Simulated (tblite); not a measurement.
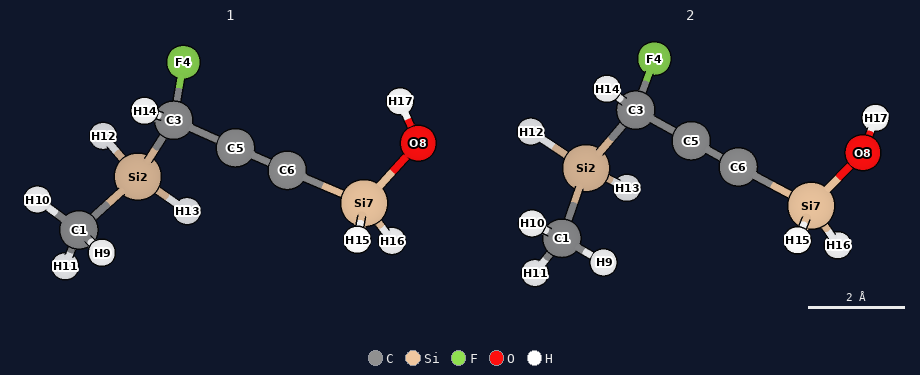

Two geometries of C₄H₉FOSi₂, drawn at one scale. One is the start of a relaxation, the other its converged end. A ball-and-stick model, seen at a tilt.

The calculation used GFN2-xTB geometry optimisation, gas phase (tblite 0.8.0). 

**Which of the two is the end point?**

Structure 2 is the relaxed one. The energy falls by 49.7 kJ/mol in 150 geometry steps. The largest move after the best rigid fit is that of H10, 1.10 Å. Largest moves by element: H 1.10 Å, C 0.52 Å, O 0.49 Å, F 0.48 Å, Si 0.34 Å. Near-neighbour distances that change, for instance: Si7–O8 1.720 → 1.626 Å, Si2–C3 1.844 → 1.937 Å, O8–H17 1.000 → 0.953 Å, C3–C5 1.475 → 1.442 Å. Bond angles that change, for instance: Si7–O8–H17 109.3° → 122.0°, H9–C1–H10 113.3° → 107.6°, Si2–C1–H10 106.5° → 111.9°. Among other motions, groups turn about Si7–O8 by about 40°, Si2–C3 by about 35°. The run took 1 s on 1 thread of Arm Neoverse V2 (shared host).
